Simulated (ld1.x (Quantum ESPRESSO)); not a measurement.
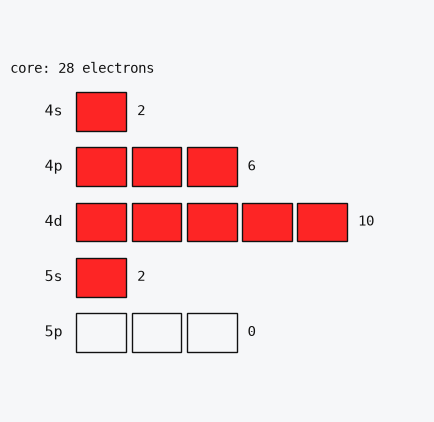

The valence shells of the reference configuration: a box for each of the 2l + 1 orbitals, shaded by the share of the shell that is filled, with the electron count at the right.

# Cd: pseudopotential generation (part 1 of 2)

Cadmium (Cd, Z = 48), core [Ar] 3d10, reference valence 4s2 4p6 4d10 5s2 5p0, valence charge 20. Computed at this level: PAW potential, Wu–Cohen, fully relativistic, made with ld1.x (Quantum ESPRESSO) 7.5.

Input file:
```
 &input
   title='Cd', zed=48., rel=2, dft='WC', iswitch=3,
   config='[Kr] 4d10 5s2 5p0', rel_dist='average',
   nld=5, rlderiv=1.80, eminld=-10.0, emaxld=5.0, deld=0.04
 /
 &inputp
   pseudotype=3, lpaw=.true., tm=.true., lloc=-1, rcloc=1.15,
   nlcc=.false.,
   which_augfun='PSQ', rmatch_augfun_nc=.true.,
   file_pseudopw='Cd.UPF', file_wfcaegen='ae.wfc', file_wfcncgen='nc.wfc', file_beta='beta', file_chi='chi', file_wfcusgen='us.wfc'
 /
6
4S  1  0   2.00   0.00  1.55  1.65  0.0
5S  2  0   2.00   0.00  1.55  1.65  0.0
4P  2  1   6.00   0.00  1.40  1.60  0.0
5P  3  1   0.00   0.00  1.40  1.60  0.0
4D  3  2  10.00   0.00  1.10  1.20  0.0
4D  3  2   0.00   0.35  1.10  1.20  0.0
 &test
   configts(1)='4s2 4p6 4d10 5s2 5p0'
 /
```

Input of the test run:
```
 &input
   title='Cd', zed=48., rel=2, dft='WC', iswitch=2,
   config='[Kr] 4d10 5s2 5p0', rel_dist='average'
 /
 &test
   file_pseudo='Cd.UPF', nconf=8,
   configts(1)='4s2 4p6 4d10 5s2 5p0',
   configts(2)='4s2 4p6 4d10 5s1 5p0',
   configts(3)='4s2 4p6 4d10 5s0 5p0',
   configts(4)='4s2 4p6 4d9 5s0 5p0',
   configts(5)='4s2 4p6 4d9 5s2 5p0',
   configts(6)='4s2 4p5 4d10 5s2 5p0',
   configts(7)='4s2 4p6 4d10 5s1.5 5p0',
   configts(8)='4s2 4p6 4d9 5s2 5p1'
 /
```

Hardware: 1 CPU thread, shared host.

Launched with:
```bash
ld1.x < Cd.in > Cd.out
```

Output:
```
     Program LD1 v.7.5
     --------------------------- All-electron run ----------------------------

     Cd
     dirac relativistic calculation

     atomic number is 48.00
     dft =WC   lsd =0 sic =0 latt =0  beta=0.20 tr2=1.0E-14
     Exchange-correlation= WC
                           (   1   4  11   4   0   0   0)
     mesh =1239 r(mesh) =  99.86297 a.u. xmin = -7.00 dx = 0.01250
     1 Ry =  13.60569312 eV, c = 137.03599908

     n l j   nl                  e(Ry)          e(Ha)          e(eV)
     Spin orbit split results
     1 0 0.5 1S 1( 2.00)     -1948.1447      -974.0724    -26505.8590
     2 0 0.5 2S 1( 2.00)      -289.1440      -144.5720     -3934.0044
     2 1 0.5 2P 1( 2.00)      -269.2313      -134.6157     -3663.0787
     2 1 1.5 2P 1( 4.00)      -255.0835      -127.5418     -3470.5881
     3 0 0.5 3S 1( 2.00)       -53.8798       -26.9399      -733.0727
     3 1 0.5 3P 1( 2.00)       -45.8946       -22.9473      -624.4282
     3 1 1.5 3P 1( 4.00)       -43.3685       -21.6843      -590.0586
     4 0 0.5 4S 1( 2.00)        -7.7755        -3.8877      -105.7905
     4 1 0.5 4P 1( 2.00)        -5.2133        -2.6066       -70.9300
     4 1 1.5 4P 1( 4.00)        -4.7830        -2.3915       -65.0760
     3 2 1.5 3D 1( 4.00)       -29.2166       -14.6083      -397.5121
     3 2 2.5 3D 1( 6.00)       -28.7033       -14.3516      -390.5279
     4 2 1.5 4D 1( 4.00)        -0.8925        -0.4462       -12.1430
     4 2 2.5 4D 1( 6.00)        -0.8412        -0.4206       -11.4450
     5 0 0.5 5S 1( 2.00)        -0.4194        -0.2097        -5.7056
     5 1 0.5 5P 1( 0.00)        -0.0918        -0.0459        -1.2497
     5 1 1.5 5P 1( 0.00)        -0.0784        -0.0392        -1.0666
     Averaged results
     1 0     1S 1( 2.00)     -1948.1447      -974.0724    -26505.8590
     2 0     2S 1( 2.00)      -289.1440      -144.5720     -3934.0044
     2 1     2P 1( 6.00)      -259.7995      -129.8997     -3534.7517
     3 0     3S 1( 2.00)       -53.8798       -26.9399      -733.0727
     3 1     3P 1( 6.00)       -44.2105       -22.1053      -601.5151
     4 0     4S 1( 2.00)        -7.7755        -3.8877      -105.7905
     4 1     4P 1( 6.00)        -4.9264        -2.4632       -67.0273
     3 2     3D 1(10.00)       -28.9086       -14.4543      -393.3216
     4 2     4D 1(10.00)        -0.8617        -0.4309       -11.7242
     5 0     5S 1( 2.00)        -0.4194        -0.2097        -5.7056
     5 1     5P 1( 0.00)        -0.0829        -0.0414        -1.1276

     final scf error:  5.1E-15 reached in  28 iterations

     Etot =  -11190.642268 Ry,   -5595.321134 Ha, -152256.444552 eV

     Ekin =   11734.881680 Ry,    5867.440840 Ha,  159661.198973 eV
     Encl =  -27153.462950 Ry,  -13576.731475 Ha, -369441.684122 eV
     Eh   =    4535.867970 Ry,    2267.933985 Ha,   61713.627653 eV
     Exc  =    -307.928969 Ry,    -153.964484 Ha,   -4189.587055 eV

     normalization and overlap integrals

     s(1S/1S) =  1.000000  <r> =   0.0304  <r2> =    0.0012  r(max) =   0.0196
     s(2S/2S) =  1.000000  <r> =   0.1313  <r2> =    0.0204  r(max) =   0.1112
     s(2P/2P) =  1.000000  <r> =   0.1112  <r2> =    0.0152  r(max) =   0.0866
     s(2P/2P) =  1.000000  <r> =   0.1164  <r2> =    0.0165  r(max) =   0.0899
     s(3S/3S) =  1.000000  <r> =   0.3582  <r2> =    0.1469  r(max) =   0.3259
     s(3P/3P) =  1.000000  <r> =   0.3495  <r2> =    0.1421  r(max) =   0.3100
     s(3P/3P) =  1.000000  <r> =   0.3606  <r2> =    0.1510  r(max) =   0.3218
     s(4S/4S) =  1.000000  <r> =   0.8788  <r2> =    0.8755  r(max) =   0.7916
     s(4P/4P) =  1.000000  <r> =   0.9388  <r2> =    1.0104  r(max) =   0.8322
     s(4P/4P) =  1.000000  <r> =   0.9701  <r2> =    1.0795  r(max) =   0.8533
     s(3D/3D) =  1.000000  <r> =   0.3327  <r2> =    0.1319  r(max) =   0.2635
     s(3D/3D) =  1.000000  <r> =   0.3363  <r2> =    0.1345  r(max) =   0.2668
     s(4D/4D) =  1.000000  <r> =   1.2789  <r2> =    1.9979  r(max) =   0.9790
     s(4D/4D) =  1.000000  <r> =   1.3000  <r2> =    2.0687  r(max) =   0.9913
     s(5S/5S) =  1.000000  <r> =   2.8695  <r2> =    9.5428  r(max) =   2.3194
     s(5P/5P) =  1.000000  <r> =   4.3541  <r2> =   23.0552  r(max) =   3.1308
     s(5P/5P) =  1.000000  <r> =   4.6104  <r2> =   25.8951  r(max) =   3.2914

     ------------------------ End of All-electron run ------------------------

     --------------------- Generating PAW atomic setup --------------------

      Generating local potential from pseudized AE potential:
      Matching radius rcloc =   1.1500

      Local pseudo, rcloc= 1.137 Estimated cut-off energy=    19.54 Ry

      Computing core charge for PAW:

       r > 0.57 : true rho core
       r < 0.57 : rho core = a sin(br)/r    a=  48.96  b=   4.73

      Integrated core pseudo-charge :   7.53

     Fully relativistic calculation: |psi|^2

     Wfc 4S LC norm =  0.99952097 SC norm =  0.00047879 missing  0.00000024
     Speed at rcutus      0.649 a.u.,  v/c =  0.004734,  (v/c)^2 = -0.00002241

     Wfc 5S LC norm =  0.99995408 SC norm =  0.00004213 missing  0.00000379
     Speed at rcutus      0.758 a.u.,  v/c =  0.005529,  (v/c)^2 =  0.00003057

     Wfc 4P LC norm =  0.99958027 SC norm =  0.00041950 missing  0.00000023
     Speed at rcutus      0.628 a.u.,  v/c =  0.004581,  (v/c)^2 = -0.00002099

     Wfc 4P LC norm =  0.99960295 SC norm =  0.00039613 missing  0.00000093
     Speed at rcutus      0.618 a.u.,  v/c =  0.004513,  (v/c)^2 = -0.00002036

     Wfc 5P LC norm =  0.99998090 SC norm =  0.00001769 missing  0.00000141
     Speed at rcutus      0.391 a.u.,  v/c =  0.002853,  (v/c)^2 =  0.00000814

     Wfc 5P LC norm =  0.99998312 SC norm =  0.00001297 missing  0.00000391
     Speed at rcutus      0.332 a.u.,  v/c =  0.002421,  (v/c)^2 =  0.00000586

     Wfc 4D LC norm =  0.99975650 SC norm =  0.00024344 missing  0.00000006
     Speed at rcutus      2.067 a.u.,  v/c =  0.015085,  (v/c)^2 =  0.00022757

     Wfc 4D LC norm =  0.99976301 SC norm =  0.00023073 missing  0.00000626
     Speed at rcutus      2.074 a.u.,  v/c =  0.015131,  (v/c)^2 =  0.00022895
      Wfc-us  4S rcutus= 1.655  Estimated cut-off energy=    20.90 Ry
      Wfc-us  5S rcutus= 1.655  Estimated cut-off energy=    42.58 Ry
      Wfc-us  4P rcutus= 1.614  Estimated cut-off energy=    33.25 Ry
      Wfc-us  4P rcutus= 1.614  Estimated cut-off energy=    33.03 Ry
      Wfc-us  5P rcutus= 1.614  Estimated cut-off energy=    62.01 Ry
      Wfc-us  5P rcutus= 1.614  Estimated cut-off energy=    61.36 Ry
      Wfc-us  4D rcutus= 1.196  Estimated cut-off energy=    79.43 Ry
      Wfc-us  4D rcutus= 1.196  Estimated cut-off energy=    79.32 Ry
      Wfc-us  4D rcutus= 1.196  Estimated cut-off energy=    82.90 Ry
      Wfc-us  4D rcutus= 1.196  Estimated cut-off energy=    82.54 Ry

     Required augmentation: PSQ   radius:    1.650000

     Q pseudized with Bessel functions
     Expected ecutrho=     350.5091 due to l1=  2   l2=  2

     Estimated PAW energy = -605.388509 Ryd

     The PAW screened D coefficients
    10.56438    10.51951     0.00000     0.00000     0.00000     0.00000
     0.00000     0.00000     0.00000     0.00000
    10.51951     7.40129     0.00000     0.00000     0.00000     0.00000
     0.00000     0.00000     0.00000     0.00000
     0.00000     0.00000     0.38274     0.00000     2.09750     0.00000
     0.00000     0.00000     0.00000     0.00000
     0.00000     0.00000     0.00000     1.13559     0.00000     1.85479
     0.00000     0.00000     0.00000     0.00000
     0.00000     0.00000     2.09750     0.00000     0.98356     0.00000
     0.00000     0.00000     0.00000     0.00000
     0.00000     0.00000     0.00000     1.85479     0.00000     0.75528
     0.00000     0.00000     0.00000     0.00000
     0.00000     0.00000     0.00000     0.00000     0.00000     0.00000
     0.45729     0.00000     0.33110     0.00000
     0.00000     0.00000     0.00000     0.00000     0.00000     0.00000
     0.00000     0.49512     0.00000     0.36202
     0.00000     0.00000     0.00000     0.00000     0.00000     0.00000
     0.33110     0.00000     0.24402     0.00000
     0.00000     0.00000     0.00000     0.00000     0.00000     0.00000
     0.00000     0.36202     0.00000     0.26853

     The PAW descreened D coefficients (US)
     8.88381     1.39065     0.00000     0.00000     0.00000     0.00000
     0.00000     0.00000     0.00000     0.00000
     1.39065    -0.13793     0.00000     0.00000     0.00000     0.00000
     0.00000     0.00000     0.00000     0.00000
     0.00000     0.00000     6.11505     0.00000    -0.29890     0.00000
     0.00000     0.00000     0.00000     0.00000
     0.00000     0.00000     0.00000     4.50226     0.00000    -0.17996
     0.00000     0.00000     0.00000     0.00000
     0.00000     0.00000    -0.29890     0.00000    -1.97400     0.00000
     0.00000     0.00000     0.00000     0.00000
     0.00000     0.00000     0.00000    -0.17996     0.00000    -1.35762
     0.00000     0.00000     0.00000     0.00000
     0.00000     0.00000     0.00000     0.00000     0.00000     0.00000
     1.42483     0.00000     1.02043     0.00000
     0.00000     0.00000     0.00000     0.00000     0.00000     0.00000
     0.00000     1.40840     0.00000     1.02224
     0.00000     0.00000     0.00000     0.00000     0.00000     0.00000
     1.02043     0.00000     0.74559     0.00000
     0.00000     0.00000     0.00000     0.00000     0.00000     0.00000
     0.00000     1.02224     0.00000     0.75410

     ------------------- End of pseudopotential generation -------------------

     --------------------------- All-electron run ----------------------------

     Cd
     dirac relativistic calculation

     atomic number is 48.00
     dft = SLA  PW   WCX  PBC   lsd =0 sic =0 latt =0  beta=0.20 tr2=1.0E-14
     Exchange-correlation=  SLA  PW   WCX  PBC
                           (   1   4  11   4   0   0   0)
     mesh =1239 r(mesh) =  99.86297 a.u. xmin = -7.00 dx = 0.01250
     1 Ry =  13.60569312 eV, c = 137.03599908

     n l j   nl                  e(Ry)          e(Ha)          e(eV)
     Spin orbit split results
     1 0 0.5 1S 1( 2.00)     -1948.1447      -974.0724    -26505.8590
     2 0 0.5 2S 1( 2.00)      -289.1440      -144.5720     -3934.0044
     2 1 0.5 2P 1( 2.00)      -269.2313      -134.6157     -3663.0787
     2 1 1.5 2P 1( 4.00)      -255.0835      -127.5418     -3470.5881
     3 0 0.5 3S 1( 2.00)       -53.8798       -26.9399      -733.0727
     3 1 0.5 3P 1( 2.00)       -45.8946       -22.9473      -624.4282
     3 1 1.5 3P 1( 4.00)       -43.3685       -21.6843      -590.0586
     4 0 0.5 4S 1( 2.00)        -7.7755        -3.8877      -105.7905
     4 1 0.5 4P 1( 2.00)        -5.2133        -2.6066       -70.9300
     4 1 1.5 4P 1( 4.00)        -4.7830        -2.3915       -65.0760
     3 2 1.5 3D 1( 4.00)       -29.2166       -14.6083      -397.5121
     3 2 2.5 3D 1( 6.00)       -28.7033       -14.3516      -390.5279
     4 2 1.5 4D 1( 4.00)        -0.8925        -0.4462       -12.1430
     4 2 2.5 4D 1( 6.00)        -0.8412        -0.4206       -11.4450
     5 0 0.5 5S 1( 2.00)        -0.4194        -0.2097        -5.7056
     5 1 0.5 5P 1( 0.00)        -0.0918        -0.0459        -1.2497
     5 1 1.5 5P 1( 0.00)        -0.0784        -0.0392        -1.0666
     Averaged results
     1 0     1S 1( 2.00)     -1948.1447      -974.0724    -26505.8590
     2 0     2S 1( 2.00)      -289.1440      -144.5720     -3934.0044
     2 1     2P 1( 6.00)      -259.7995      -129.8997     -3534.7517
     3 0     3S 1( 2.00)       -53.8798       -26.9399      -733.0727
     3 1     3P 1( 6.00)       -44.2105       -22.1053      -601.5151
     4 0     4S 1( 2.00)        -7.7755        -3.8877      -105.7905
     4 1     4P 1( 6.00)        -4.9264        -2.4632       -67.0273
     3 2     3D 1(10.00)       -28.9086       -14.4543      -393.3216
     4 2     4D 1(10.00)        -0.8617        -0.4309       -11.7242
     5 0     5S 1( 2.00)        -0.4194        -0.2097        -5.7056
     5 1     5P 1( 0.00)        -0.0829        -0.0414        -1.1276

     final scf error:  5.1E-15 reached in  28 iterations

     Etot =  -11190.642268 Ry,   -5595.321134 Ha, -152256.444552 eV

     Ekin =   11734.881680 Ry,    5867.440840 Ha,  159661.198973 eV
     Encl =  -27153.462950 Ry,  -13576.731475 Ha, -369441.684122 eV
     Eh   =    4535.867970 Ry,    2267.933985 Ha,   61713.627653 eV
     Exc  =    -307.928969 Ry,    -153.964484 Ha,   -4189.587055 eV

     normalization and overlap integrals

     s(1S/1S) =  1.000000  <r> =   0.0304  <r2> =    0.0012  r(max) =   0.0196
     s(2S/2S) =  1.000000  <r> =   0.1313  <r2> =    0.0204  r(max) =   0.1112
     s(2P/2P) =  1.000000  <r> =   0.1112  <r2> =    0.0152  r(max) =   0.0866
     s(2P/2P) =  1.000000  <r> =   0.1164  <r2> =    0.0165  r(max) =   0.0899
     s(3S/3S) =  1.000000  <r> =   0.3582  <r2> =    0.1469  r(max) =   0.3259
     s(3P/3P) =  1.000000  <r> =   0.3495  <r2> =    0.1421  r(max) =   0.3100
     s(3P/3P) =  1.000000  <r> =   0.3606  <r2> =    0.1510  r(max) =   0.3218
     s(4S/4S) =  1.000000  <r> =   0.8788  <r2> =    0.8755  r(max) =   0.7916
     s(4P/4P) =  1.000000  <r> =   0.9388  <r2> =    1.0104  r(max) =   0.8322
     s(4P/4P) =  1.000000  <r> =   0.9701  <r2> =    1.0795  r(max) =   0.8533
     s(3D/3D) =  1.000000  <r> =   0.3327  <r2> =    0.1319  r(max) =   0.2635
     s(3D/3D) =  1.000000  <r> =   0.3363  <r2> =    0.1345  r(max) =   0.2668
     s(4D/4D) =  1.000000  <r> =   1.2789  <r2> =    1.9979  r(max) =   0.9790
     s(4D/4D) =  1.000000  <r> =   1.3000  <r2> =    2.0687  r(max) =   0.9913
     s(5S/5S) =  1.000000  <r> =   2.8695  <r2> =    9.5428  r(max) =   2.3194
     s(5P/5P) =  1.000000  <r> =   4.3541  <r2> =   23.0552  r(max) =   3.1308
     s(5P/5P) =  1.000000  <r> =   4.6104  <r2> =   25.8951  r(max) =   3.2914

     ------------------------ End of All-electron run ------------------------

     Computing logarithmic derivative in   1.79511
     Computing logarithmic derivative in   1.79511
     Computing the partial wave expansion
     R is outside the sphere for l=    0 j= 0.50
     R is outside the sphere for l=    0 j= 0.50
     R is outside the sphere for l=    1 j= 0.50
     R is outside the sphere for l=    1 j= 0.50
     R is outside the sphere for l=    1 j= 1.50
     R is outside the sphere for l=    1 j= 1.50
     R is outside the sphere for l=    2 j= 1.50
     R is outside the sphere for l=    2 j= 1.50
     R is outside the sphere for l=    2 j= 2.50
     R is outside the sphere for l=    2 j= 2.50

     ---------------------- Testing the pseudopotential ----------------------

     Cd
     dirac relativistic calculation

     atomic number is 48.00   valence charge is 20.00
     dft = SLA  PW   WCX  PBC   lsd =0 sic =0 latt =0  beta=0.20 tr2=1.0E-14
     mesh =1239 r(mesh) =  99.86297 xmin = -7.00 dx = 0.01250

     n l  j  nl             e AE (Ry)       e PS (Ry)    De AE-PS (Ry)
     1 0 0.5 4S   1( 2.00)       -7.77546       -7.77547        0.00001
     2 1 0.5 4P   1( 2.00)       -5.21326       -5.21327        0.00001
     2 1 1.5 4P   1( 4.00)       -4.78300       -4.78300        0.00001
     3 2 1.5 4D   1( 4.00)       -0.89249       -0.89248       -0.00002
     3 2 2.5 4D   1( 6.00)       -0.84119       -0.84123        0.00004
     2 0 0.5 5S   1( 2.00)       -0.41935       -0.41935        0.00000
     3 1 0.5 5P   1( 0.00)       -0.09185       -0.09184       -0.00001
     3 1 1.5 5P   1( 0.00)       -0.07840       -0.07839       -0.00000

     eps = 7.9E-15  iter =  4

     Etot =  -11190.642268 Ry,   -5595.321134 Ha, -152256.444552 eV
     Etotps =  -605.388597 Ry,    -302.694298 Ha,   -8236.731467 eV

     Ekin =     450.086593 Ry,     225.043297 Ha,    6123.740066 eV
     Encl =   -1038.844962 Ry,    -519.422481 Ha,  -14134.205750 eV
     Ehrt =     291.298798 Ry,     145.649399 Ha,    3963.322053 eV
     Ecxc =    -307.929026 Ry,    -153.964513 Ha,   -4189.587836 eV

     ---------------------- End of pseudopotential test ----------------------
```

Output of the test run (extracts):
```
     ---------------------- Testing the pseudopotential ----------------------

     Cd
     dirac relativistic calculation

     atomic number is 48.00   valence charge is 20.00
     dft =SLA  PW   WCX  PBC   lsd =0 sic =0 latt =0  beta=0.20 tr2=1.0E-14
     mesh =1239 r(mesh) =  99.86297 xmin = -7.00 dx = 0.01250

     n l  j  nl             e AE (Ry)       e PS (Ry)    De AE-PS (Ry)
     1 0 0.5 4S   1( 2.00)       -7.77546       -7.77547        0.00001
     2 1 0.5 4P   1( 2.00)       -5.21326       -5.21327        0.00001
     2 1 1.5 4P   1( 4.00)       -4.78300       -4.78300        0.00001
     3 2 1.5 4D   1( 4.00)       -0.89249       -0.89248       -0.00002
     3 2 2.5 4D   1( 6.00)       -0.84119       -0.84123        0.00004
     2 0 0.5 5S   1( 2.00)       -0.41935       -0.41935        0.00000
     3 1 0.5 5P   1( 0.00)       -0.09185       -0.09184       -0.00001
     3 1 1.5 5P   1( 0.00)       -0.07840       -0.07839       -0.00000

     eps = 7.9E-15  iter =  4

     Etot =  -11190.642268 Ry,   -5595.321134 Ha, -152256.444552 eV
     Etotps =  -605.388597 Ry,    -302.694298 Ha,   -8236.731467 eV

     Ekin =     450.086593 Ry,     225.043297 Ha,    6123.740066 eV
     Encl =   -1038.844962 Ry,    -519.422481 Ha,  -14134.205750 eV
     Ehrt =     291.298798 Ry,     145.649399 Ha,    3963.322053 eV
     Ecxc =    -307.929026 Ry,    -153.964513 Ha,   -4189.587836 eV

     ---------------------- End of pseudopotential test ----------------------

     ---------------------- Testing the pseudopotential ----------------------

     Cd
     dirac relativistic calculation

     atomic number is 48.00   valence charge is 20.00
     dft =SLA  PW   WCX  PBC   lsd =0 sic =0 latt =0  beta=0.20 tr2=1.0E-14
     mesh =1239 r(mesh) =  99.86297 xmin = -7.00 dx = 0.01250

     n l  j  nl             e AE (Ry)       e PS (Ry)    De AE-PS (Ry)
     1 0 0.5 4S   1( 2.00)       -8.42690       -8.42747        0.00057
     2 1 0.5 4P   1( 2.00)       -5.86567       -5.86644        0.00077
     2 1 1.5 4P   1( 4.00)       -5.43589       -5.43668        0.00079
     3 2 1.5 4D   1( 4.00)       -1.54026       -1.54060        0.00034
     3 2 2.5 4D   1( 6.00)       -1.48832       -1.48869        0.00037
     2 0 0.5 5S   1( 1.00)       -0.96091       -0.96066       -0.00025
     3 1 0.5 5P   1( 0.00)       -0.55270       -0.55285        0.00015
     3 1 1.5 5P   1( 0.00)       -0.52735       -0.52748        0.00012

     eps = 7.6E-15  iter = 10

     Etot =  -11189.957693 Ry,   -5594.978847 Ha, -152247.130435 eV
     Etotps =  -604.704148 Ry,    -302.352074 Ha,   -8227.419067 eV
     dEtot_ae =       0.684575 Ry
     dEtot_ps =       0.684449 Ry,   Delta E=       0.000126 Ry

     Ekin =     448.979513 Ry,     224.489757 Ha,    6108.677475 eV
     Encl =   -1024.837969 Ry,    -512.418985 Ha,  -13943.630909 eV
     Ehrt =     278.653303 Ry,     139.326651 Ha,    3791.271324 eV
     Ecxc =    -307.498995 Ry,    -153.749497 Ha,   -4183.736957 eV

     ---------------------- End of pseudopotential test ----------------------
```

(Continued in part 2.) Outcome of the run: generated.

The run behind this took 2.3 s of wall time on one thread (processor not recorded).
